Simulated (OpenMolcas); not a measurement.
Single-point calculation of HF (part 2 of 2)

The same run, continued: HF; CASSCF/ANO-L-VTZP (OpenMolcas 26.06). The geometry comes from this level: PBE0-D4/def2-TZVP.

Geometry of the input (Å):
```
F  -0.3900  0.1446  -0.1964
H  0.3900  -0.1446  0.1964
```

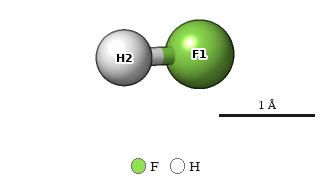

Figure 1. The structure (ball-and-stick view, seen at a tilt; atoms are numbered from 1 in the order of the input).

What the program printed, continued
```
++    Natural Bond Order analysis
      ---------------------------
      Based on LoProp computed density
      -------------------------------------------------------------------------------------
      Atom A       Atom B       Bond Order
      -------------------------------------------------------------------------------------
      NBO located      0.999 non-bonded electrons on atom F1
      NBO located      1.020 non-bonded electrons on atom F1
      The remaining    3.185 electrons are to be considered as diffuse
--

--

      Average orbitals are written to the RASORB file
      Natural orbitals for root   1 are written to the RASORB.1 file
      Spin density orbitals for root   1 are written to the SPDORB.1 file

--- Stop Module: rasscf /rc=_RC_ALL_IS_WELL_ ---

>>> COPY step2.RunFile RUNFIL1

>>> COPY step2.RasOrb INPORB

--- Start Module: gateway ---

                                              &GATEWAY

                       available to each process: 1.9 GB of memory, 1 thread

++    Symmetry information:
      ---------------------

                    Character Table for C1

                             E
                    a        1  x, y, xy, Rz, z, xz, Ry, yz, Rx, I
--

++    Basis set information:
      ----------------------

      Basis set label: F.ANO-L...4S3P2D1F.

      Electronic valence basis set:
      ------------------
      Associated Effective Charge   9.000000 au
      Associated Actual Charge      9.000000 au
      Nuclear Model: Point charge

      Shell  nPrim  nBasis  Cartesian Spherical Contaminant
         s      14       4        X
         p       9       3        X
         d       4       2                 X
         f       3       1                 X

      Basis set label: H.ANO-L...3S2P1D.

      Electronic valence basis set:
      ------------------
      Associated Effective Charge   1.000000 au
      Associated Actual Charge      1.000000 au
      Nuclear Model: Point charge

      Shell  nPrim  nBasis  Cartesian Spherical Contaminant
         s       8       3        X
         p       4       2        X
         d       3       1                 X
--

++    Molecular structure info:
      -------------------------

                    ************************************************
                    **** Cartesian Coordinates / bohr, angstrom ****
                    ************************************************

     Center  Label                x              y              z                     x              y              z
        1      F1              -0.736993       0.273254      -0.371142             -0.390000       0.144600      -0.196400
        2      H2               0.736993      -0.273254       0.371142              0.390000      -0.144600       0.196400
--

            Nuclear Potential Energy              5.17695230 au

--- Stop Module: gateway /rc=_RC_ALL_IS_WELL_ ---

--- Start Module: seward ---

                                              &SEWARD

                       available to each process: 1.9 GB of memory, 1 thread

               SEWARD will generate:
                  Multipole Moment integrals up to order  2
                  Kinetic Energy integrals
                  Nuclear Attraction integrals (point charge)
                  One-Electron Hamiltonian integrals
                  Velocity integrals
                  Orbital angular momentum around ( -0.6627   0.2457  -0.3337 )
                  Velocity quadrupole around ( -0.6627   0.2457  -0.3337 )
                  RI decomposed two-electron repulsion integrals stored Cholesky style
                   - acCD auxiliary basis
                   - CD Threshold:   1.00E-04

                   Integrals are discarded if absolute value <: 1.00E-14
                   Integral cutoff threshold is set to       <: 1.00E-16

            Nuclear Potential Energy              5.17695230 au

      Basis set specifications :
      Symmetry species         a
      Basis functions           44

--- Stop Module: seward /rc=_RC_ALL_IS_WELL_ ---

>>> COPY step2.RunFile RUNFIL2

--- Start Module: expbas ---

                                              &EXPBAS

                       available to each process: 1.9 GB of memory, 1 thread

 Header on input orbitals file:
* RASSCF average (pseudo-natural) orbitals

 Information from input runfile
           Number of symmetries    1
      Number of basis functions    6

 Information from expanded basis set runfile
           Number of symmetries    1
      Number of basis functions   44
 New orbitals have been built in file EXPORB
--- Stop Module: expbas /rc=_RC_ALL_IS_WELL_ ---

--- Start Module: rasscf ---

                                              &RASSCF

                       available to each process: 1.9 GB of memory, 1 thread

      Header of the ONEINT file:
      --------------------------

      OrdInt status: non-squared

      Cartesian coordinates in angstrom:
      -----------------------------------------------------
      No.  Label        X            Y            Z
      -----------------------------------------------------
       1   F1        -0.39000000   0.14460000  -0.19640000
       2   H2         0.39000000  -0.14460000   0.19640000
      -----------------------------------------------------
      Nuclear repulsion energy =    5.17695230

++    Wave function specifications:
      -----------------------------

      Number of closed shell electrons           2
      Number of electrons in active shells       8
      Max number of holes in RAS1 space          0
      Max nr of electrons in RAS3 space          0
      Number of inactive orbitals                1
      Number of active orbitals                  5
      Number of secondary orbitals              38
      Spin quantum number                      0.0
      State symmetry                             1
--

++    Orbital specifications:
      -----------------------

      Symmetry species                           1
                                                 a
      Frozen orbitals                            0
      Inactive orbitals                          1
      Active orbitals                            5
      RAS1 orbitals                              0
      RAS2 orbitals                              5
      RAS3 orbitals                              0
      Secondary orbitals                        38
      Deleted orbitals                           0
      Number of basis functions                 44
--

++    CI expansion specifications:
      ----------------------------

      Number of CSFs                            15
      Number of spin combinations               15
      Number of determinants                    25
      Number of root(s) required                 1
      Root chosen for geometry opt.              1
      CI root used                               1

      highest root included in the CI            1
      max. size of the explicit Hamiltonian     15
--

++    Optimization specifications:
      ----------------------------

      RASSCF algorithm: LK RI/DF
      Maximum number of macro iterations       200
      Maximum number of SX iterations          100
      Threshold for RASSCF energy            1.000E-08
      Threshold for max MO rotation          1.000E-01
      Threshold for max BLB element          1.000E-04
      Level shift parameter                  5.000E-01
      Make Quasi-Newton update
--

      The MO-coefficients are taken from the file:
      step2.ExpOrb
      Title:Basis set expanded orbital file EXPORB

      Total molecular charge    0.00

      ************************************************************************************************************************
      *                                            Wave function control section                                             *
      ************************************************************************************************************************

                                         RASSCF iterations: Energy and convergence statistics
                                         ----------------------------------------------------

          iter iter root      energy       change     param      element    value   shift minimum  type update hh:mm:ss
 Nr of preliminary CI iterations:   1
        1   1   18    1  -100.00514405    0.00E+00   1.13E-01*   3   7 1  1.97E-01*  0.00   0.00    SX    NO    0:00:00
        2   1   29    1  -100.08812475   -8.30E-02* -6.64E-02    3  33 1 -4.25E-02*  0.00   0.00    SX    NO    0:00:00
        3   1   20    1  -100.09245517   -4.33E-03* -3.33E-02    3   8 1  1.40E-02*  0.00   0.00    SX    NO    0:00:00
        4   1   19    1  -100.09316722   -7.12E-04* -1.60E-02    3   8 1  5.93E-03*  0.00   0.00    SX    NO    0:00:00
        5   1   19    1  -100.09332479   -1.58E-04* -1.48E-02    3  33 1 -2.86E-03*  0.00   1.97    LS   YES    0:00:00
        6   1   17    1  -100.09337442   -4.96E-05* -1.76E-03    1   6 1  1.27E-03*  0.00   1.06    QN   YES    0:00:00
        7   1   16    1  -100.09337765   -3.22E-06* -1.14E-03    3   7 1 -3.38E-04*  0.00   1.65    LS   YES    0:00:00
        8   1   15    1  -100.09337823   -5.88E-07*  7.09E-04    1   7 1  5.87E-04*  0.00   1.01    QN   YES    0:00:00
        9   1   13    1  -100.09337845   -2.21E-07*  5.27E-04    1   6 1 -1.66E-04*  0.00   1.30    QN   YES    0:00:00
       10   1   12    1  -100.09337848   -3.06E-08* -1.59E-04    1   7 1 -4.57E-05   0.00   1.12    QN   YES    0:00:00
       11   1    9    1  -100.09337849   -3.09E-09  -9.20E-05    1   7 1 -1.95E-05   0.00   1.29    QN   YES    0:00:00
      Convergence after 11 iterations
       12   1    9    1  -100.09337849   -6.89E-10  -9.20E-05    1   7 1  5.46E-06   0.00   1.29    QN   YES    0:00:00

      ************************************************************************************************************************
                                                      Wave function printout:
                       occupation of active orbitals, and spin coupling of open shells (u,d: Spin up or down)
      ************************************************************************************************************************

      Note: transformation to natural orbitals
      has been made, which may change the order of the CSFs.

      printout of CI-coefficients larger than  0.05 for root  1
      energy=    -100.093378
      conf/sym  11111     Coeff  Weight
             1  22220  -0.99487 0.98976
            13  20222   0.09959 0.00992

      Natural orbitals and occupation numbers for root  1
      sym 1:   1.999801   1.980162   1.999780   1.999780   0.020477

      ************************************************************************************************************************
      *                                                    Final results                                                     *
      ************************************************************************************************************************

++    Final optimization conditions:
      ------------------------------

      Average CI energy                            -100.09337849
      RASSCF energy for state  1                   -100.09337849
      Super-CI energy                                -0.00000000
      RASSCF energy change                           -0.00000000
      Max change in MO coefficients              -1.587E-04
      Max non-diagonal density matrix element    -9.202E-05
      Maximum BLB matrix element                  5.460E-06
      (orbital pair   1,   7 in symmetry   1)
      Norm of electronic gradient            9.861E-06
--

      Final state energy(ies):
      ------------------------

::    RASSCF root number  1 Total energy:   -100.09337849
      Von Neumann Entropy (Root   1) =  0.08237

      Mulliken population analysis for root number:  1
      -----------------------------------------------

++    Molecular charges:
      ------------------

      Mulliken charges per centre
      ---------------------------

                F1      H2
      Total    9.3647  0.6353

      N-E     -0.3647  0.3647

      Total electronic charge=   10.000000

      Total            charge=   -0.000000
--

      Expectation values of various properties for root number:  1
      -----------------------------------------------------------

++    Molecular properties:
      ---------------------

      Charge (e):
                      =   -0.0000
      Dipole Moment (debye):
      Origin of the operator (angstrom)=   -0.3507    0.1300   -0.1766
                   X=  1.5307E+00               Y= -5.6755E-01               Z=  7.7086E-01           Total=  1.8054E+00
      Quadrupole Moment (debye*angstrom):
      Origin of the operator (angstrom)=   -0.3507    0.1300   -0.1766
                  XX= -4.1061E+00              XY= -5.9633E-01              XZ=  8.0996E-01              YY= -5.4934E+00
                  YZ= -3.0031E-01              ZZ= -5.3066E+00
      In traceless form (debye*angstrom)
                  XX=  1.2939E+00              XY= -8.9450E-01              XZ=  1.2149E+00              YY= -7.8703E-01
                  YZ= -4.5046E-01              ZZ= -5.0685E-01
--

      LoProp population analysis for root number:  1
      -----------------------------------------------

++    LoProp analysis:
      ----------------

++    Static properties:
      ------------------

      LoProp Charges per center

                   F1       H2
      Nuclear      9.0000   1.0000
      Electronic  -9.4286  -0.5714

      Total       -0.4286   0.4286
--

      Natural Bond Order analysis for root number:  1

++    Natural Bond Order analysis
      ---------------------------
      Based on LoProp computed density
      -------------------------------------------------------------------------------------
      Atom A       Atom B       Bond Order
      -------------------------------------------------------------------------------------
      NBO located      1.000 non-bonded electrons on atom F1
      The remaining    4.314 electrons are to be considered as diffuse
--

--

      Average orbitals are written to the RASORB file
      Natural orbitals for root   1 are written to the RASORB.1 file
      Spin density orbitals for root   1 are written to the SPDORB.1 file

--- Stop Module: rasscf /rc=_RC_ALL_IS_WELL_ ---
--- Module rasscf spent 1 second ---

.##################.
.# Happy landing! #.
.##################.

    Timing: Wall=3.65 User=2.99 System=0.64
```

Key numbers

| quantity | value |
| --- | --- |
| outcome | converged |
| total energy | −100.093378 hartree |
| CASSCF energy | −100.093378 hartree |
| basis functions | 44 |
| wall time | 3.9 s |
| peak memory | 0.37 GiB |

Also noted for this run: an active orbital is nearly full or empty.

Hardware used: one thread of Arm Neoverse V1. The host was shared with other jobs.
